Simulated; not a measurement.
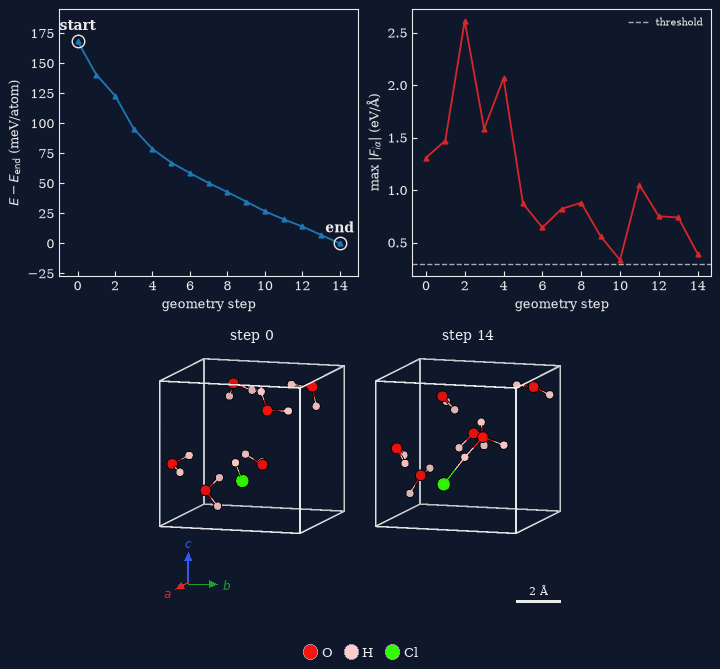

First and last geometry of a relaxation of an amorphous cell of composition H13ClO6, with the history of the run. The picture is a ball-and-stick view of the cell of the calculation, seen slightly off an axis.

The cell holds 6 H2O + 1 HCl. The run prepares the start of a later molecular dynamics calculation, from a guessed geometry.

All numbers below come from an electronic-structure code, DFT PBE-D3(BJ), scalar-relativistic, plane waves, PAW. Settings: plane-wave cutoff 420 eV; k-point mesh 1 × 1 × 1; occupations fermi dirac; smearing width 0.05 eV; no spin polarisation; atoms relaxed in a fixed cell; force threshold 0.3 eV/Å; at most 15 steps.

Read the history and describe the run.

The relaxation stopped without meeting its thresholds, so the last structure isn't shown to be converged. It used up its limit of 15 steps. The energy falls by 168 meV per atom in 14 geometry steps. Largest force component: 1.3 eV/Å at the start, 0.39 eV/Å at the end. The largest move is that of an H atom, 1.56 Å roughly along −c. By element the largest moves are H 1.56 Å, O 1.45 Å, Cl 0.83 Å. The lattice vectors keep their values. Near-neighbour distances that change, for instance: H–O 2.785 → 1.243 Å, Cl–H 1.280 → 1.559 Å, H–O 0.969 → 1.026 Å, H–O 0.969 → 0.999 Å. New near contacts form: H–O (2.78 → 1.24 Å). Bond angles that change, for instance: H–O–H 104.0° → 99.9°, H–O–H 104.0° → 106.6°. The run took 22 s on 1 thread of Arm Neoverse V2 (shared host), peak memory 0.34 GiB.

Limits of the set-up: the program's low-accuracy preset was used; the periodic images lie only 6.7 Å apart, so the values are limited by the cell's size.
